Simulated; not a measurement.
**Molecular dynamics of AlNH2F2 (part 1 of 2)**

The run: molecular dynamics of AlNH2F2. Method and program: RKS PBE-D4/def2-SVP.

It belongs to a series of runs on one base structure; here: dynamics from the start. Figures and captions count atoms from 1; the log counts them from 0 in places.

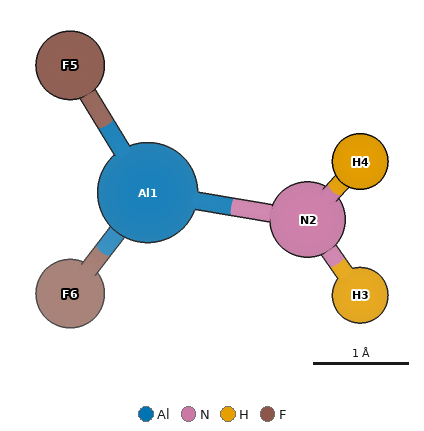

**Figure 1.** The starting structure (ball-and-stick view, seen at a tilt; atoms are numbered from 1 in the order of the input). Sticks mark near contacts.

**Key numbers**

| quantity | value |
| --- | --- |
| outcome | finished |
| mean temperature over the second half | 362 K |
| trajectory | 150 steps, 75 fs |
| ensemble | nvt_langevin |
| temperature in the input | 400.0 K |
| time step | 0.5 fs |
| potential energy (last step) | −13539.7607 eV |
| mean-field energy (last step) | −13539.6746 eV |
| largest force (length of the vector) (last step) | 3.100 eV/Å |
| hardware | 1 thread of Intel Xeon (Granite Rapids), 32 GiB of memory available, shared host |
| wall time | 1.9 min |
| peak memory | 0.12 GiB |

So short a trajectory is not equilibrated. The logged temperature at the start can lie below the typed one, since it is counted over all degrees of freedom.

**Input**
```yaml
crystal:
  periodic: [false, false, false]
  atoms:
    - { symbol: Al, position_ang: [0.0, 0.0, 0.065437] }
    - { symbol: "N", position_ang: [0.0, 0.0, 1.826741] }
    - { symbol: H, position_ang: [-0.837535, -0.068255, 2.406742] }
    - { symbol: H, position_ang: [0.837535, 0.068255, 2.406742] }
    - { symbol: F, position_ang: [1.429453, 0.117187, -0.787831] }
    - { symbol: F, position_ang: [-1.429453, -0.117187, -0.787831] }
basis:
  gaussian: { orbitals: def2-SVP }
hamiltonian:
  xc: pbe
  dispersion: d4
md:
  timestep: 0.5
  n_steps: 150
  ensemble: nvt_langevin
  temperature: 400.0
  initial_velocities: maxwell_boltzmann
  seed: 621246
  friction: 0.05
```

Launched with:
```bash
dft run input.yaml --threads 1 --pin off --max-ram 2048MiB --backend cpu --events-out ev --progress --plain --runs-dir out
```

**Output**
```
Engine: dft, x86_64-unknown-linux-gnu
Functional definition: PBE
  parameter kappa = 0.804
  parameter beta = 0.06672455060314922
  exchange = pbe_x(kappa = kappa, mu = beta*pi^2/3)
  correlation = pbe_c(beta = beta)
777 factors; their error is unknown
mean field evaluation 1: about -13528.0854 eV, gradient 8.0e1 eV
mean field evaluation 2: about -13486.9086 eV, gradient 1.5e2 eV
mean field evaluation 4: about -13539.4241 eV, gradient 1.7e1 eV
mean field evaluation 8: about -13539.8813 eV, gradient 1.2e-1 eV
mean field evaluation 16: about -13539.8813 eV, gradient 7.5e-6 eV
mean field -13539.88130256 eV, -497.5814602078 hartree, gradient 6.8e-6 eV, S^2 0.000000; 0 other end points of the search recorded, 0 dependent functions left out
the calculation of the forces begins
reference -13539.88134088 eV, -497.5814616163 hartree; 20, 20 occupied and 50, 50 virtual orbitals, 777 factors
md step     0: t =     0.00 fs  T =   333.3 K  F+E_penalty+E_count = -13539.96630002 eV  E_kin = 0.258520 eV  (27 SCF iters)
these checks for a lower state are left out or cut short: starts, cluster_reference, orbital_swaps, neighbouring_geometries, increment
777 factors; their error is unknown
mean field -13539.87412831 eV, -497.5811965591 hartree, gradient 1.7e-5 eV, S^2 0.000000; 0 other end points of the search recorded, 0 dependent functions left out
the calculation of the forces begins
reference -13539.87416669 eV, -497.5811979696 hartree; 20, 20 occupied and 50, 50 virtual orbitals, 777 factors
md step     1: t =     0.50 fs  T =   340.6 K  F+E_penalty+E_count = -13539.95908723 eV  E_kin = 0.264187 eV  (28 SCF iters)
[... from here on the SCF iterations and repeated set-up lines of each step are left out, up to the last step ...]
md step     2: t =     1.00 fs  T =   256.1 K  F+E_penalty+E_count = -13539.94295745 eV  E_kin = 0.198630 eV  (28 SCF iters)
md step     3: t =     1.50 fs  T =   235.3 K  F+E_penalty+E_count = -13539.92672893 eV  E_kin = 0.182492 eV  (28 SCF iters)
md step     4: t =     2.00 fs  T =   257.1 K  F+E_penalty+E_count = -13539.91556647 eV  E_kin = 0.199363 eV  (28 SCF iters)
md step     5: t =     2.50 fs  T =   257.4 K  F+E_penalty+E_count = -13539.90947607 eV  E_kin = 0.199665 eV  (28 SCF iters)
md step     6: t =     3.00 fs  T =   208.2 K  F+E_penalty+E_count = -13539.90687853 eV  E_kin = 0.161495 eV  (28 SCF iters)
md step     7: t =     3.50 fs  T =   173.9 K  F+E_penalty+E_count = -13539.90789103 eV  E_kin = 0.134869 eV  (28 SCF iters)
md step     8: t =     4.00 fs  T =   187.6 K  F+E_penalty+E_count = -13539.91005632 eV  E_kin = 0.145514 eV  (28 SCF iters)
md step     9: t =     4.50 fs  T =   201.8 K  F+E_penalty+E_count = -13539.90662213 eV  E_kin = 0.156521 eV  (28 SCF iters)
md step    10: t =     5.00 fs  T =   197.5 K  F+E_penalty+E_count = -13539.88967591 eV  E_kin = 0.153140 eV  (28 SCF iters)
md step    11: t =     5.50 fs  T =   213.0 K  F+E_penalty+E_count = -13539.85930332 eV  E_kin = 0.165229 eV  (27 SCF iters)
md step    12: t =     6.00 fs  T =   185.0 K  F+E_penalty+E_count = -13539.82243596 eV  E_kin = 0.143469 eV  (28 SCF iters)
md step    13: t =     6.50 fs  T =   144.9 K  F+E_penalty+E_count = -13539.79596008 eV  E_kin = 0.112352 eV  (28 SCF iters)
md step    14: t =     7.00 fs  T =   167.5 K  F+E_penalty+E_count = -13539.79121598 eV  E_kin = 0.129894 eV  (29 SCF iters)
md step    15: t =     7.50 fs  T =   197.7 K  F+E_penalty+E_count = -13539.80690572 eV  E_kin = 0.153309 eV  (28 SCF iters)
md step    16: t =     8.00 fs  T =   219.6 K  F+E_penalty+E_count = -13539.82351459 eV  E_kin = 0.170330 eV  (28 SCF iters)
md step    17: t =     8.50 fs  T =   203.8 K  F+E_penalty+E_count = -13539.83243148 eV  E_kin = 0.158072 eV  (28 SCF iters)
md step    18: t =     9.00 fs  T =   199.0 K  F+E_penalty+E_count = -13539.83350869 eV  E_kin = 0.154312 eV  (27 SCF iters)
md step    19: t =     9.50 fs  T =   248.8 K  F+E_penalty+E_count = -13539.82535810 eV  E_kin = 0.192988 eV  (26 SCF iters)
md step    20: t =    10.00 fs  T =   290.0 K  F+E_penalty+E_count = -13539.80507900 eV  E_kin = 0.224950 eV  (27 SCF iters)
md step    21: t =    10.50 fs  T =   241.0 K  F+E_penalty+E_count = -13539.77779601 eV  E_kin = 0.186895 eV  (27 SCF iters)
md step    22: t =    11.00 fs  T =   257.3 K  F+E_penalty+E_count = -13539.75281403 eV  E_kin = 0.199586 eV  (28 SCF iters)
md step    23: t =    11.50 fs  T =   274.2 K  F+E_penalty+E_count = -13539.73936908 eV  E_kin = 0.212654 eV  (28 SCF iters)
md step    24: t =    12.00 fs  T =   269.5 K  F+E_penalty+E_count = -13539.74449721 eV  E_kin = 0.209006 eV  (28 SCF iters)
md step    25: t =    12.50 fs  T =   334.8 K  F+E_penalty+E_count = -13539.77107147 eV  E_kin = 0.259671 eV  (28 SCF iters)
md step    26: t =    13.00 fs  T =   357.7 K  F+E_penalty+E_count = -13539.81709493 eV  E_kin = 0.277434 eV  (28 SCF iters)
md step    27: t =    13.50 fs  T =   442.2 K  F+E_penalty+E_count = -13539.86319569 eV  E_kin = 0.342927 eV  (27 SCF iters)
md step    28: t =    14.00 fs  T =   383.0 K  F+E_penalty+E_count = -13539.89024583 eV  E_kin = 0.297040 eV  (27 SCF iters)
md step    29: t =    14.50 fs  T =   352.0 K  F+E_penalty+E_count = -13539.89407006 eV  E_kin = 0.273009 eV  (27 SCF iters)
md step    30: t =    15.00 fs  T =   328.0 K  F+E_penalty+E_count = -13539.87716728 eV  E_kin = 0.254400 eV  (26 SCF iters)
md step    31: t =    15.50 fs  T =   311.6 K  F+E_penalty+E_count = -13539.84969508 eV  E_kin = 0.241655 eV  (28 SCF iters)
md step    32: t =    16.00 fs  T =   297.9 K  F+E_penalty+E_count = -13539.83190843 eV  E_kin = 0.231028 eV  (28 SCF iters)
md step    33: t =    16.50 fs  T =   274.1 K  F+E_penalty+E_count = -13539.83194278 eV  E_kin = 0.212614 eV  (29 SCF iters)
md step    34: t =    17.00 fs  T =   416.7 K  F+E_penalty+E_count = -13539.84921807 eV  E_kin = 0.323152 eV  (28 SCF iters)
md step    35: t =    17.50 fs  T =   448.0 K  F+E_penalty+E_count = -13539.88171890 eV  E_kin = 0.347453 eV  (28 SCF iters)
md step    36: t =    18.00 fs  T =   451.4 K  F+E_penalty+E_count = -13539.90432391 eV  E_kin = 0.350107 eV  (28 SCF iters)
md step    37: t =    18.50 fs  T =   424.2 K  F+E_penalty+E_count = -13539.90816994 eV  E_kin = 0.328957 eV  (27 SCF iters)
md step    38: t =    19.00 fs  T =   397.1 K  F+E_penalty+E_count = -13539.89315288 eV  E_kin = 0.307953 eV  (26 SCF iters)
md step    39: t =    19.50 fs  T =   323.5 K  F+E_penalty+E_count = -13539.86202710 eV  E_kin = 0.250917 eV  (27 SCF iters)
md step    40: t =    20.00 fs  T =   240.3 K  F+E_penalty+E_count = -13539.83160515 eV  E_kin = 0.186340 eV  (28 SCF iters)
md step    41: t =    20.50 fs  T =   239.5 K  F+E_penalty+E_count = -13539.81052076 eV  E_kin = 0.185764 eV  (28 SCF iters)
md step    42: t =    21.00 fs  T =   176.3 K  F+E_penalty+E_count = -13539.80110813 eV  E_kin = 0.136713 eV  (29 SCF iters)
md step    43: t =    21.50 fs  T =   177.8 K  F+E_penalty+E_count = -13539.80579922 eV  E_kin = 0.137909 eV  (29 SCF iters)
md step    44: t =    22.00 fs  T =   287.1 K  F+E_penalty+E_count = -13539.82188724 eV  E_kin = 0.222639 eV  (28 SCF iters)
md step    45: t =    22.50 fs  T =   233.3 K  F+E_penalty+E_count = -13539.84793838 eV  E_kin = 0.180951 eV  (28 SCF iters)
md step    46: t =    23.00 fs  T =   256.3 K  F+E_penalty+E_count = -13539.87551022 eV  E_kin = 0.198756 eV  (28 SCF iters)
md step    47: t =    23.50 fs  T =   238.4 K  F+E_penalty+E_count = -13539.89154996 eV  E_kin = 0.184926 eV  (28 SCF iters)
md step    48: t =    24.00 fs  T =   204.9 K  F+E_penalty+E_count = -13539.89036321 eV  E_kin = 0.158904 eV  (28 SCF iters)
md step    49: t =    24.50 fs  T =   158.9 K  F+E_penalty+E_count = -13539.87134301 eV  E_kin = 0.123232 eV  (28 SCF iters)
md step    50: t =    25.00 fs  T =   143.7 K  F+E_penalty+E_count = -13539.83872307 eV  E_kin = 0.111464 eV  (28 SCF iters)
md step    51: t =    25.50 fs  T =   110.7 K  F+E_penalty+E_count = -13539.80680821 eV  E_kin = 0.085838 eV  (28 SCF iters)
md step    52: t =    26.00 fs  T =   124.4 K  F+E_penalty+E_count = -13539.79752389 eV  E_kin = 0.096464 eV  (28 SCF iters)
md step    53: t =    26.50 fs  T =   224.5 K  F+E_penalty+E_count = -13539.81150992 eV  E_kin = 0.174096 eV  (28 SCF iters)
md step    54: t =    27.00 fs  T =   222.4 K  F+E_penalty+E_count = -13539.83304682 eV  E_kin = 0.172487 eV  (28 SCF iters)
md step    55: t =    27.50 fs  T =   294.4 K  F+E_penalty+E_count = -13539.85584472 eV  E_kin = 0.228355 eV  (27 SCF iters)
md step    56: t =    28.00 fs  T =   301.3 K  F+E_penalty+E_count = -13539.87130144 eV  E_kin = 0.233675 eV  (28 SCF iters)
md step    57: t =    28.50 fs  T =   321.3 K  F+E_penalty+E_count = -13539.87363774 eV  E_kin = 0.249205 eV  (26 SCF iters)
md step    58: t =    29.00 fs  T =   437.3 K  F+E_penalty+E_count = -13539.86487275 eV  E_kin = 0.339136 eV  (27 SCF iters)
md step    59: t =    29.50 fs  T =   389.3 K  F+E_penalty+E_count = -13539.85076703 eV  E_kin = 0.301887 eV  (27 SCF iters)
md step    60: t =    30.00 fs  T =   422.1 K  F+E_penalty+E_count = -13539.83717247 eV  E_kin = 0.327370 eV  (28 SCF iters)
md step    61: t =    30.50 fs  T =   399.5 K  F+E_penalty+E_count = -13539.82634373 eV  E_kin = 0.309813 eV  (28 SCF iters)
md step    62: t =    31.00 fs  T =   385.1 K  F+E_penalty+E_count = -13539.82248705 eV  E_kin = 0.298663 eV  (28 SCF iters)
md step    63: t =    31.50 fs  T =   376.2 K  F+E_penalty+E_count = -13539.82619356 eV  E_kin = 0.291784 eV  (28 SCF iters)
md step    64: t =    32.00 fs  T =   377.0 K  F+E_penalty+E_count = -13539.83036274 eV  E_kin = 0.292356 eV  (28 SCF iters)
md step    65: t =    32.50 fs  T =   363.2 K  F+E_penalty+E_count = -13539.83066044 eV  E_kin = 0.281682 eV  (28 SCF iters)
md step    66: t =    33.00 fs  T =   385.1 K  F+E_penalty+E_count = -13539.82654809 eV  E_kin = 0.298667 eV  (28 SCF iters)
md step    67: t =    33.50 fs  T =   331.9 K  F+E_penalty+E_count = -13539.81606111 eV  E_kin = 0.257383 eV  (28 SCF iters)
md step    68: t =    34.00 fs  T =   321.6 K  F+E_penalty+E_count = -13539.80044721 eV  E_kin = 0.249391 eV  (28 SCF iters)
md step    69: t =    34.50 fs  T =   316.1 K  F+E_penalty+E_count = -13539.78392213 eV  E_kin = 0.245173 eV  (28 SCF iters)
md step    70: t =    35.00 fs  T =   223.2 K  F+E_penalty+E_count = -13539.77318787 eV  E_kin = 0.173106 eV  (28 SCF iters)
md step    71: t =    35.50 fs  T =   229.2 K  F+E_penalty+E_count = -13539.77444161 eV  E_kin = 0.177784 eV  (28 SCF iters)
md step    72: t =    36.00 fs  T =   225.7 K  F+E_penalty+E_count = -13539.78385952 eV  E_kin = 0.175062 eV  (28 SCF iters)
md step    73: t =    36.50 fs  T =   292.9 K  F+E_penalty+E_count = -13539.79993151 eV  E_kin = 0.227158 eV  (28 SCF iters)
md step    74: t =    37.00 fs  T =   387.7 K  F+E_penalty+E_count = -13539.81898738 eV  E_kin = 0.300674 eV  (27 SCF iters)
md step    75: t =    37.50 fs  T =   431.8 K  F+E_penalty+E_count = -13539.82435005 eV  E_kin = 0.334915 eV  (27 SCF iters)
md step    76: t =    38.00 fs  T =   427.9 K  F+E_penalty+E_count = -13539.81163561 eV  E_kin = 0.331867 eV  (26 SCF iters)
md step    77: t =    38.50 fs  T =   369.7 K  F+E_penalty+E_count = -13539.78355620 eV  E_kin = 0.286758 eV  (27 SCF iters)
md step    78: t =    39.00 fs  T =   361.1 K  F+E_penalty+E_count = -13539.75477987 eV  E_kin = 0.280082 eV  (27 SCF iters)
md step    79: t =    39.50 fs  T =   350.1 K  F+E_penalty+E_count = -13539.73692737 eV  E_kin = 0.271524 eV  (27 SCF iters)
md step    80: t =    40.00 fs  T =   314.5 K  F+E_penalty+E_count = -13539.73019496 eV  E_kin = 0.243902 eV  (27 SCF iters)
md step    81: t =    40.50 fs  T =   253.7 K  F+E_penalty+E_count = -13539.73664282 eV  E_kin = 0.196730 eV  (27 SCF iters)
md step    82: t =    41.00 fs  T =   248.8 K  F+E_penalty+E_count = -13539.75685130 eV  E_kin = 0.192938 eV  (28 SCF iters)
md step    83: t =    41.50 fs  T =   343.8 K  F+E_penalty+E_count = -13539.79117636 eV  E_kin = 0.266631 eV  (28 SCF iters)
md step    84: t =    42.00 fs  T =   397.1 K  F+E_penalty+E_count = -13539.82760428 eV  E_kin = 0.307954 eV  (28 SCF iters)
md step    85: t =    42.50 fs  T =   332.0 K  F+E_penalty+E_count = -13539.84704155 eV  E_kin = 0.257455 eV  (28 SCF iters)
md step    86: t =    43.00 fs  T =   300.1 K  F+E_penalty+E_count = -13539.84400451 eV  E_kin = 0.232759 eV  (28 SCF iters)
md step    87: t =    43.50 fs  T =   365.9 K  F+E_penalty+E_count = -13539.82329632 eV  E_kin = 0.283757 eV  (28 SCF iters)
md step    88: t =    44.00 fs  T =   317.8 K  F+E_penalty+E_count = -13539.79375514 eV  E_kin = 0.246474 eV  (28 SCF iters)
md step    89: t =    44.50 fs  T =   275.1 K  F+E_penalty+E_count = -13539.76764941 eV  E_kin = 0.213321 eV  (28 SCF iters)
md step    90: t =    45.00 fs  T =   325.2 K  F+E_penalty+E_count = -13539.75479508 eV  E_kin = 0.252247 eV  (27 SCF iters)
md step    91: t =    45.50 fs  T =   320.8 K  F+E_penalty+E_count = -13539.75986189 eV  E_kin = 0.248766 eV  (28 SCF iters)
md step    92: t =    46.00 fs  T =   354.8 K  F+E_penalty+E_count = -13539.78076345 eV  E_kin = 0.275142 eV  (28 SCF iters)
md step    93: t =    46.50 fs  T =   347.9 K  F+E_penalty+E_count = -13539.79574520 eV  E_kin = 0.269853 eV  (28 SCF iters)
md step    94: t =    47.00 fs  T =   268.5 K  F+E_penalty+E_count = -13539.79724677 eV  E_kin = 0.208200 eV  (28 SCF iters)
md step    95: t =    47.50 fs  T =   267.6 K  F+E_penalty+E_count = -13539.79082437 eV  E_kin = 0.207525 eV  (26 SCF iters)
md step    96: t =    48.00 fs  T =   312.9 K  F+E_penalty+E_count = -13539.77884858 eV  E_kin = 0.242697 eV  (28 SCF iters)
md step    97: t =    48.50 fs  T =   283.0 K  F+E_penalty+E_count = -13539.76240893 eV  E_kin = 0.219462 eV  (28 SCF iters)
md step    98: t =    49.00 fs  T =   260.7 K  F+E_penalty+E_count = -13539.75261270 eV  E_kin = 0.202175 eV  (28 SCF iters)
md step    99: t =    49.50 fs  T =   268.6 K  F+E_penalty+E_count = -13539.75767233 eV  E_kin = 0.208277 eV  (28 SCF iters)
md step   100: t =    50.00 fs  T =   270.9 K  F+E_penalty+E_count = -13539.77269433 eV  E_kin = 0.210115 eV  (28 SCF iters)
md step   101: t =    50.50 fs  T =   307.3 K  F+E_penalty+E_count = -13539.79122950 eV  E_kin = 0.238340 eV  (28 SCF iters)
md step   102: t =    51.00 fs  T =   328.2 K  F+E_penalty+E_count = -13539.80654383 eV  E_kin = 0.254532 eV  (28 SCF iters)
md step   103: t =    51.50 fs  T =   304.5 K  F+E_penalty+E_count = -13539.81550866 eV  E_kin = 0.236158 eV  (28 SCF iters)
md step   104: t =    52.00 fs  T =   313.4 K  F+E_penalty+E_count = -13539.81645209 eV  E_kin = 0.243039 eV  (28 SCF iters)
md step   105: t =    52.50 fs  T =   303.0 K  F+E_penalty+E_count = -13539.80697706 eV  E_kin = 0.235021 eV  (28 SCF iters)
md step   106: t =    53.00 fs  T =   294.9 K  F+E_penalty+E_count = -13539.78527359 eV  E_kin = 0.228703 eV  (28 SCF iters)
md step   107: t =    53.50 fs  T =   321.1 K  F+E_penalty+E_count = -13539.75932728 eV  E_kin = 0.249050 eV  (28 SCF iters)
md step   108: t =    54.00 fs  T =   319.8 K  F+E_penalty+E_count = -13539.74357259 eV  E_kin = 0.248028 eV  (27 SCF iters)
md step   109: t =    54.50 fs  T =   345.9 K  F+E_penalty+E_count = -13539.74459224 eV  E_kin = 0.268280 eV  (28 SCF iters)
md step   110: t =    55.00 fs  T =   384.5 K  F+E_penalty+E_count = -13539.76027957 eV  E_kin = 0.298172 eV  (28 SCF iters)
md step   111: t =    55.50 fs  T =   379.8 K  F+E_penalty+E_count = -13539.78570438 eV  E_kin = 0.294554 eV  (28 SCF iters)
md step   112: t =    56.00 fs  T =   425.4 K  F+E_penalty+E_count = -13539.81164704 eV  E_kin = 0.329935 eV  (27 SCF iters)
md step   113: t =    56.50 fs  T =   462.3 K  F+E_penalty+E_count = -13539.82578546 eV  E_kin = 0.358552 eV  (27 SCF iters)
md step   114: t =    57.00 fs  T =   501.2 K  F+E_penalty+E_count = -13539.82407824 eV  E_kin = 0.388732 eV  (26 SCF iters)
md step   115: t =    57.50 fs  T =   461.8 K  F+E_penalty+E_count = -13539.80942384 eV  E_kin = 0.358174 eV  (27 SCF iters)
md step   116: t =    58.00 fs  T =   353.8 K  F+E_penalty+E_count = -13539.78937671 eV  E_kin = 0.274381 eV  (28 SCF iters)
md step   117: t =    58.50 fs  T =   319.8 K  F+E_penalty+E_count = -13539.77218445 eV  E_kin = 0.248052 eV  (28 SCF iters)
md step   118: t =    59.00 fs  T =   308.6 K  F+E_penalty+E_count = -13539.76255222 eV  E_kin = 0.239329 eV  (28 SCF iters)
md step   119: t =    59.50 fs  T =   304.0 K  F+E_penalty+E_count = -13539.76366192 eV  E_kin = 0.235738 eV  (28 SCF iters)
md step   120: t =    60.00 fs  T =   305.4 K  F+E_penalty+E_count = -13539.77931748 eV  E_kin = 0.236837 eV  (28 SCF iters)
```
